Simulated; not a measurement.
# Sn3GeO4: properties of a relaxed candidate

This session takes a relaxed cell of Sn3GeO4 and sets out to see whether it has a gap, which orbitals make up the states near it and how charge is shared, tighten the relaxation and test it by its phonons.

Computed with an electronic-structure code (DFT PBE, scalar-relativistic, plane waves, PAW, unless a step's input says otherwise).

## 1. Starting point

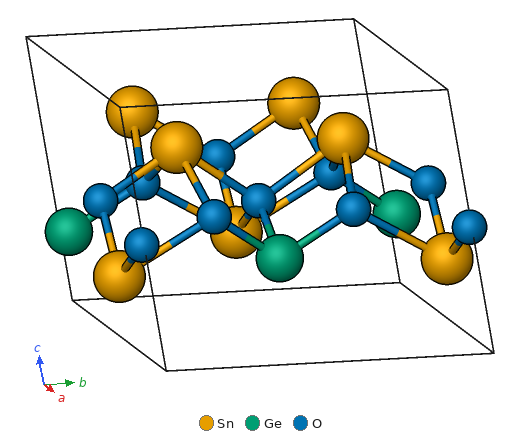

The starting structure, seen slightly off an axis (tin amber, germanium teal, oxygen blue). The cell drawn here is the conventional one.

Structure file:

```cif
data_structure
_symmetry_space_group_name_H-M 'P 1'
_symmetry_Int_Tables_number 1
_cell_length_a 5.4333
_cell_length_b 5.4333
_cell_length_c 6.4359
_cell_angle_alpha 116.310
_cell_angle_beta 116.310
_cell_angle_gamma 86.221
_cell_volume 150.64
loop_
_atom_site_label
_atom_site_type_symbol
_atom_site_fract_x
_atom_site_fract_y
_atom_site_fract_z
_atom_site_occupancy
Sn1 Sn 0.62900 0.62900 0.25916 1
Sn2 Sn 0.36507 0.85769 0.72719 1
Sn3 Sn 0.85769 0.36507 0.72719 1
Ge1 Ge 0.10693 0.10693 0.28893 1
O1 O 0.46679 0.04149 0.49956 1
O2 O 0.04149 0.46679 0.49956 1
O3 O 0.56208 0.56208 0.52799 1
O4 O 0.97159 0.97159 0.47060 1
```

The cell was relaxed beforehand at this level, from a generated guess; it needn't be the stable form of this composition. At a tolerance of 0.02 Å it has space group Cm (No. 8); it has 18.83 Å³/atom, an uncorrected energy of -1.21 eV/atom over the elements.

## 2. Bands, states and charges

input.yaml

```yaml
crystal:
  lattice:
    - [3.9664861185, -3.713134491, -0.0062186803]
    - [3.9664861185, 3.713134491, -0.0062186803]
    - [-3.8993547235, 0.0, 5.1201459251]
  atoms:
    - { symbol: Sn, position: [0.628996037, 0.628996037, 0.2591610895] }
    - { symbol: Sn, position: [0.3650685847, 0.8576910764, 0.7271871117] }
    - { symbol: Sn, position: [0.8576910764, 0.3650685847, 0.7271871117] }
    - { symbol: Ge, position: [0.1069302601, 0.1069302601, 0.2889314437] }
    - { symbol: O, position: [0.4667863971, 0.0414904724, 0.4995616529] }
    - { symbol: O, position: [0.0414904724, 0.4667863971, 0.4995616529] }
    - { symbol: O, position: [0.5620813724, 0.5620813724, 0.5279857604] }
    - { symbol: O, position: [0.9715866525, 0.9715866525, 0.4706007859] }
basis:
  ecutwfc: 420
kpoints:
  mp_grid: { grid: [8, 8, 8] }
  band_path:
    path:
      - [[0.0, 0.0, 0.0], [0.0, 0.0, 0.5], [-0.33731819, 0.33731819, 0.5]]
      - [[-0.66268181, -0.33731819, 0.5], [-0.5, -0.5, 0.5], [0.0, 0.0, 0.0], [-0.5, 0.5, 0.0]]
      - [[-0.5, 0.0, 0.5], [0.0, 0.0, 0.0], [-0.5, 0.0, 0.0]]
    npoints: 14
hamiltonian:
  xc: pbe
scf:
  occupations: { method: gaussian, width: 0.02 }
  n_extra_bands: 20
output:
  forces: true
  stress: true
  eigenvalues: true
  populations: true
  dos: { projected: true, de: 0.02, nscf_kmesh: { grid: [12, 12, 12] } }
  bader: true
  write_density: true
  write_potential: true
  elf: true
  volumetric_format: npy
```

The run is started by

```
$ dft run input.yaml --threads 4 --pin off --max-ram 8192MiB --backend cpu --events-out ev --progress --plain --runs-dir out
```

The program printed:

```text
Warning: RAYON_NUM_THREADS=4 ignored (pool sized by the plan → 4); use --threads N
scf.n_extra_bands = 20 over 40 filled bands (N_el = 80.0): the run solves 60 bands
Engine: dft, x86_64-unknown-linux-gnu
Pseudopotentials: kind: paw
Pseudopotential: Sn, paw, valence charge 14, recommended cutoff 420 eV (normal), Sn.paw
Pseudopotential: Ge, paw, valence charge 14, recommended cutoff 420 eV (normal), Ge.paw
Pseudopotential: O, paw, valence charge 6, recommended cutoff 420 eV (normal), O.paw
Functional definition: PBE
  parameter kappa = 0.804
  parameter beta = 0.06672455060314922
  exchange = pbe_x(kappa = kappa, mu = beta*pi^2/3)
  correlation = pbe_c(beta = beta)
Crystal: 8 atoms, lattice volume = 150.640 Å³
Basis set: ecut = 420 eV, 2937 PW (Γ), exchange–correlation on 80×80×90 points (8 copies of the dense FFT grid, shifted against one another)
Bands: 60, of which v1, the nominal top of the filled ones, is band 40 counted from 1 (39 counted from 0)
Symmetry: 2 space group operations
Space group: Cm (ITA 8), of the structure as read, at distance tolerance 5.3e-5 Å
k-points: 150 of 512 (time reversal used)
Non-local potential: Sn, projectors of the file, l = 0: 2, l = 1: 2, l = 2: 2, l = 3: 2
Non-local potential: Ge, projectors of the file, l = 0: 2, l = 1: 2, l = 2: 3, l = 3: 1
Non-local potential: O, projectors of the file, l = 0: 2, l = 1: 2, l = 2: 1
PAW form: soft (Blöchl's): semilocal exchange-correlation on the pseudo side does not see the compensation charge
PAW one-centre angular grid: Sn, 590 points (default); XC on 64 Gauss nodes
PAW one-centre angular grid: Ge, 590 points (default); XC on 64 Gauss nodes
PAW one-centre angular grid: O, 110 points (default); XC on 64 Gauss nodes
Initial density: superposition of atomic densities (neutral atoms: chi_scale 0, normalization atom), corrected by the library's trained network
Initial wavefunctions: pseudopotential atomic-orbital guess
Functional: x = pbe(κ = 0.804, μ = 0.2195149727645171), c = pbe(β = 0.06672455060314922)
SCF iter   1: F=—  HF=-24637.184499 eV  |F-HF|=—  |Δ(HF+E_count)|=         —  Δρ=1.94e-3  dr2=3.44e-3  ethr=1.77e-3  ⟨swp⟩=6.0  Hψ=39980  notcnv=0  defer=952
preconditioner: auto → Resta (q_TF=auto, 2.455 Å⁻¹)  ε∞=2.6  [insulator: Δε(μ)=0.517 eV  Ē_g=21.591 eV  σ=0.020 eV  W_gap=1.00  n_scr=34 (ndim 8)  ℏωp=27.1 eV  f_vac=0.051  D(μ)=0.00/eV (n_scr^D=0)  ε∞_Penn≈2.6]
SCF iter   2: F=—  HF=-24637.185415 eV  |F-HF|=—  |Δ(HF+E_count)|=   9.16e-4  Δρ=1.11e-3  dr2=1.27e-3  ethr=4.29e-6  ⟨swp⟩=2.0  Hψ=17153  notcnv=0  defer=2197
SCF iter   3: F=—  HF=-24637.186057 eV  |F-HF|=—  |Δ(HF+E_count)|=   6.42e-4  Δρ=6.52e-4  dr2=5.07e-4  ethr=1.59e-6  ⟨swp⟩=2.0  Hψ=13537  notcnv=0  defer=2197
SCF iter   4: F=—  HF=-24637.186295 eV  |F-HF|=—  |Δ(HF+E_count)|=   2.39e-4  Δρ=1.34e-4  dr2=2.14e-5  ethr=6.34e-7  ⟨swp⟩=2.0  Hψ=9238  notcnv=0  defer=2197
SCF iter   5: F=—  HF=-24637.186370 eV  |F-HF|=—  |Δ(HF+E_count)|=   7.44e-5  Δρ=7.37e-5  dr2=8.80e-6  ethr=2.67e-8  ⟨swp⟩=2.0  Hψ=12803  notcnv=0  defer=2197
SCF iter   6: F=—  HF=-24637.186374 eV  |F-HF|=—  |Δ(HF+E_count)|=   3.73e-6  Δρ=3.15e-5  dr2=1.47e-6  ethr=1.10e-8  ⟨swp⟩=2.0  Hψ=12803  notcnv=0  defer=2197
SCF iter   7: F=—  HF=-24637.186375 eV  |F-HF|=—  |Δ(HF+E_count)|=   1.04e-6  Δρ=2.37e-5  dr2=7.35e-7  ethr=1.84e-9  ⟨swp⟩=2.0  Hψ=9696  notcnv=0  defer=2197
SCF iter   8: F=-24637.186375 eV  HF=-24637.186375 eV  |F-HF|=2.51e-8  |Δ(HF+E_count)|=   3.73e-8  Δρ=4.64e-6  dr2=2.81e-8  ethr=1.25e-10  ⟨swp⟩=17.5  Hψ=71725  notcnv=0
SCF 1 converged in 8 iterations: F = -24637.186375 eV  dr2 = 2.81e-8
NSCF: frozen V_eff on 101 k-points
NSCF: frozen V_eff on 476 k-points
SCF converged after 8 iterations
Free energy (F): -24637.186375 eV
Harris-Foulkes:  -24637.186375 eV  (|F-HF|=2.51e-8)
Internal energy: -24637.186375 eV  (E = F + TS)
E sigma→0 (E₀):  -24637.186375 eV
Fermi energy:    8.443533 eV
--- Per-component energies (eV) ---
  E_band       = -540.759161
  E_kinetic    = 1366.597577
  E_local      = -7553.963157  (includes V_loc(G=0)·N_el)
  E_nonlocal   = 512.312990
  E_hartree    = 3687.277648
  E_xc         = -1517.060430
  E_vxc        = -726.927073  (∫ρ·V_xc dr)
  E_paw        = -15056.719857  (= ΣΔE_a)
  E_vpaw       = -1513.343570  (= ΣTr[D̂ρ^β])
  E_aug_tail   = 0.010038  (compensation charges beyond the density's cutoff)
  E_ewald      = -6075.641184
  E_smearing   = -0.000000  (= −TS)
  E_closure    = 0.000000  (closes the sum)
  Σ components = -24637.186375   (vs F -24637.186375, Δ=0.00e0)
--- Forces (eV/Å), atoms counted from 1 ---
  atom   1  Sn    -0.00289416     0.00000000     0.00510454
  atom   2  Sn     0.00074022    -0.00394517    -0.00681719
  atom   3  Sn     0.00074022     0.00394517    -0.00681719
  atom   4  Ge    -0.00037991     0.00000000     0.00937805
  atom   5  O      0.00031393     0.00296634    -0.00254746
  atom   6  O      0.00031393    -0.00296634    -0.00254746
  atom   7  O     -0.00379600     0.00000000     0.00510756
  atom   8  O      0.00494362     0.00000000    -0.00085309
  max |Σ_I F_I| component: 1.82e-5 eV/Å
--- Stress (GPa, compression-positive) ---
        0.047694       0.000000       0.011689
        0.000000      -0.014576       0.000000
        0.011689       0.000000      -0.010471
  P = ⅓ Tr σ = 0.0075 GPa (0.075 kbar)
--- Band table (eV; the first three rows and the last of 150) ---
  k-point 0: bands = ["-16.6208", "-16.5863", "-16.5169", "-16.5065", "-16.4383", "-13.8092", "-13.6665", "-13.4943", "-13.4468", "-13.4410", "-13.3804", "-13.3767", "-13.3502", "-13.3447", "-13.3281", "-13.3058", "-13.2920", "-13.2867", "-13.2845", "-13.2494", "-11.8380", "-10.2512", "-10.2066", "-9.5840", "-0.9804", "-0.4305", "0.2760", "1.8170", "2.1332", "2.1840", "2.8750", "3.1254", "4.3195", "4.9562", "5.0590", "5.3849", "5.6782", "5.7775", "6.0595", "8.1859", "10.1138", "10.4450", "10.5740", "11.6665", "11.7397", "12.1470", "13.0545", "13.1471", "13.3076", "13.7916", "13.9455", "14.1366", "15.0852", "16.0596", "17.1869", "17.6812", "17.9423", "20.5101", "20.7683", "20.8854"]
  k-point 1: bands = ["-16.6208", "-16.5863", "-16.5169", "-16.5065", "-16.4383", "-13.8102", "-13.6662", "-13.4969", "-13.4472", "-13.4420", "-13.3787", "-13.3731", "-13.3516", "-13.3413", "-13.3282", "-13.3061", "-13.2917", "-13.2877", "-13.2841", "-13.2494", "-11.8354", "-10.2543", "-10.2087", "-9.5841", "-0.9910", "-0.4429", "0.0530", "2.0522", "2.1936", "2.2659", "2.9089", "3.1591", "4.3352", "4.9642", "5.0660", "5.3930", "5.6775", "5.8475", "6.0652", "7.9327", "9.9939", "10.0921", "10.1961", "11.8779", "12.0751", "12.2256", "12.8855", "12.9360", "13.5988", "13.7322", "14.0313", "14.5400", "15.0134", "16.0920", "17.0495", "17.2390", "18.4131", "20.1107", "20.1385", "21.2302"]
  k-point 2: bands = ["-16.6207", "-16.5864", "-16.5170", "-16.5065", "-16.4383", "-13.8128", "-13.6655", "-13.5028", "-13.4479", "-13.4442", "-13.3763", "-13.3651", "-13.3500", "-13.3368", "-13.3283", "-13.3067", "-13.2911", "-13.2895", "-13.2842", "-13.2494", "-11.8292", "-10.2617", "-10.2136", "-9.5844", "-1.0217", "-0.4722", "-0.3016", "2.1333", "2.2172", "2.8760", "3.0721", "3.2434", "4.3739", "4.9817", "5.0804", "5.4122", "5.6765", "6.0287", "6.0774", "7.3138", "9.3432", "9.4357", "10.3647", "11.4558", "12.0467", "12.4002", "13.0058", "13.1479", "13.6048", "13.7954", "14.5565", "15.1164", "15.1702", "16.2845", "16.5963", "16.8440", "19.0426", "19.2636", "19.7375", "20.9780"]
  k-point 149: bands = ["-16.6217", "-16.5862", "-16.5169", "-16.5066", "-16.4382", "-13.7852", "-13.6851", "-13.4854", "-13.4493", "-13.4472", "-13.4057", "-13.3861", "-13.3859", "-13.3476", "-13.3437", "-13.3176", "-13.3108", "-13.2790", "-13.2674", "-13.2529", "-10.9439", "-10.5392", "-10.3785", "-10.2231", "-0.0521", "0.5197", "0.5658", "0.9558", "2.6272", "2.7955", "3.2961", "3.4956", "3.5491", "3.6509", "4.1109", "4.1203", "5.4217", "5.7940", "6.4115", "6.4718", "10.2463", "10.5557", "10.8535", "11.2170", "12.9981", "13.2251", "13.4836", "13.5537", "14.1801", "14.4252", "14.9009", "15.0345", "16.6018", "17.0611", "17.2259", "17.5130", "18.9573", "19.1025", "19.3528", "19.9404"]
--- Löwdin populations: 8 sites ---
  site symbol       q [e]
     0     Sn     13.1626
     1     Sn     13.1657
     2     Sn     13.1657
     3     Ge     13.3109
     4      O      6.7225
     5      O      6.7225
     6      O      6.7695
     7      O      6.7213
  spilling = 0.003240 (of n_electrons = 80.000000)
--- Bader charges: 8 sites ---
  site symbol  charge [e]  shift [e]
     0     Sn      1.2686     0.0028
     1     Sn      1.2837     0.0021
     2     Sn      1.2837     0.0021
     3     Ge      1.1963     0.0068
     4      O     -1.2569     0.0027
     5      O     -1.2569     0.0027
     6      O     -1.2540     0.0053
     7      O     -1.2644     0.0031
  estimated error of the sums over rays = 3.6e-4 e
```

Run time: 2.6 min. Hardware: 4 threads of Intel Xeon Platinum 8488C (Sapphire Rapids), shared host; peak memory 2.5 GiB.

Per atom:

| atom | Löwdin electrons | Bader charge (e) | Bader volume (Å³) |
| --- | --- | --- | --- |
| Sn1 | 13.16 | +1.27 | 24.6 |
| Sn2 | 13.17 | +1.28 | 24.8 |
| Sn3 | 13.17 | +1.28 | 24.8 |
| Ge4 | 13.31 | +1.20 | 20.6 |
| O5 | 6.72 | -1.26 | 14.1 |
| O6 | 6.72 | -1.26 | 14.1 |
| O7 | 6.77 | -1.25 | 14.3 |
| O8 | 6.72 | -1.26 | 13.4 |

The Löwdin counts miss 0.26 of the 80 electrons, which the atomic orbitals do not span, so they are no charges.

From bands.tsv, the levels nearest the gap at the path's corners, in eV from the valence-band top:

| point | band 37 | band 38 | band 39 | band 40 | band 41 | band 42 | band 43 | band 44 |
| --- | --- | --- | --- | --- | --- | --- | --- | --- |
| Γ | -2.51 | -2.41 | -2.13 | 0.00 | 1.93 | 2.26 | 2.39 | 3.48 |
| A | -2.51 | -2.21 | -1.87 | -1.87 | 0.52 | 0.62 | 2.50 | 2.84 |
| I2 | -2.72 | -2.29 | -1.82 | -1.81 | 1.55 | 2.40 | 2.52 | 3.30 |
| I | -2.72 | -2.29 | -1.82 | -1.81 | 1.55 | 2.40 | 2.52 | 3.30 |
| M2 | -2.76 | -2.39 | -1.77 | -1.71 | 2.06 | 2.37 | 2.67 | 3.03 |
| Γ | -2.51 | -2.41 | -2.13 | 0.00 | 1.93 | 2.26 | 2.39 | 3.48 |
| Y | -2.59 | -2.36 | -1.82 | -1.66 | 1.81 | 2.23 | 2.51 | 3.00 |
| L2 | -2.88 | -2.53 | -1.41 | -1.14 | 2.03 | 2.07 | 2.46 | 2.82 |
| Γ | -2.51 | -2.41 | -2.13 | 0.00 | 1.93 | 2.26 | 2.39 | 3.48 |
| V2 | -2.93 | -2.58 | -1.29 | -1.14 | 2.02 | 2.29 | 2.41 | 2.90 |

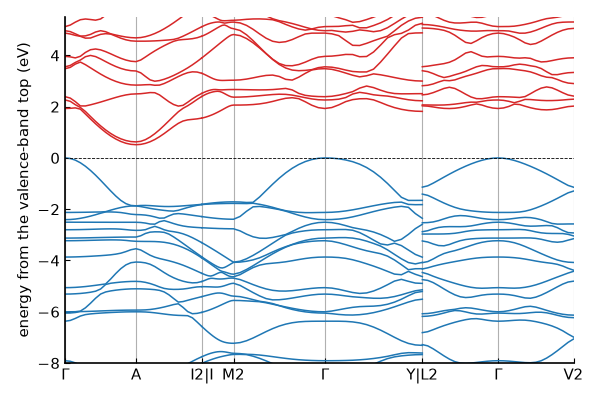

Bands along the path; filled bands blue, empty bands red. Deeper bands lie below the window drawn.

Counts of states by energy window (eV from the valence-band top), total and by projection:

```
from  to  total  Sn 5s  Sn 5p  Ge 4p  O 2p
  -8  -7   2.05   0.85   0.05   0.02  0.93
  -7  -6   2.62   0.53   0.35   0.13  1.40
  -6  -5   5.04   0.27   0.73   0.35  3.48
  -5  -4   4.44   0.13   0.56   0.18  3.42
  -4  -3   4.88   0.16   0.55   0.14  3.87
  -3  -2   5.07   0.67   0.77   0.22  3.17
  -2  -1   3.08   0.69   0.60   0.26  1.25
  -1   0   0.67   0.18   0.08   0.04  0.28
   0   1   0.14   0.00   0.09   0.02  0.01
   1   2   2.23   0.09   1.25   0.27  0.27
   2   3   4.13   0.36   2.04   0.55  0.66
   3   4   3.45   0.26   1.77   0.49  0.54
   4   5   3.94   0.09   2.10   0.65  0.49
   5   6   4.87   0.08   2.71   0.80  0.62
```

A further 52 or so states lie below the table's range.

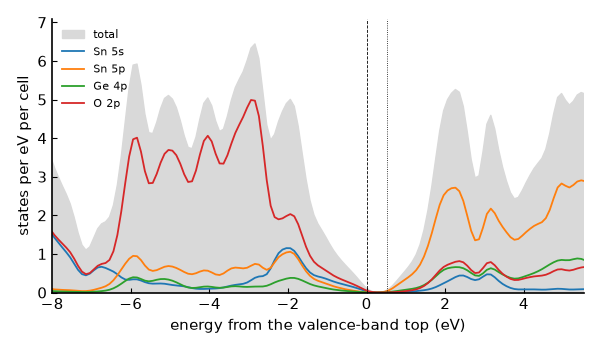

Total and projected density of states, smoothed over about 0.40 eV. The dotted line marks the lowest empty level found on the path.

Axes a, b and c in the maps are those of this run's conventional cell (a, b, c = 7.933, 7.426, 6.436 Å).

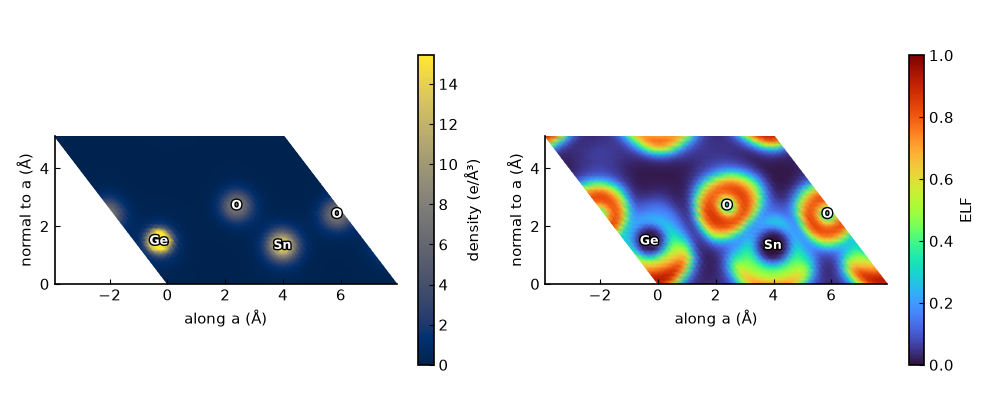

Density (left) and ELF (right) in a lattice plane of the grid's cell (edges 7.93 and 6.44 Å, at 0.000 of the third edge), which holds Sn and Ge and O. Only atoms in the plane are labelled; the density scale stops at 15.43 e/Å³. Both are smooth fields of the valence electrons: close to the nuclei they are not physical.

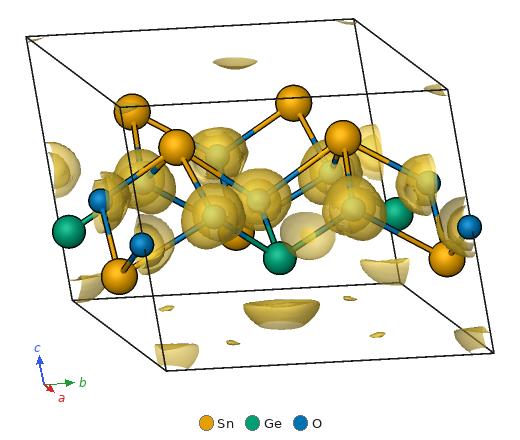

Surface of ELF = 0.80, drawn in one cell.

Maxima of ELF outside the ion cores: 0.92 beside Ge, off the lines to its neighbours, 1.3 Å from Ge; 0.86 beside O, off the lines to its neighbours, 0.6 Å from O; 0.85 in the shell around O, 0.6 Å from O.

[end of part 1 of 3]
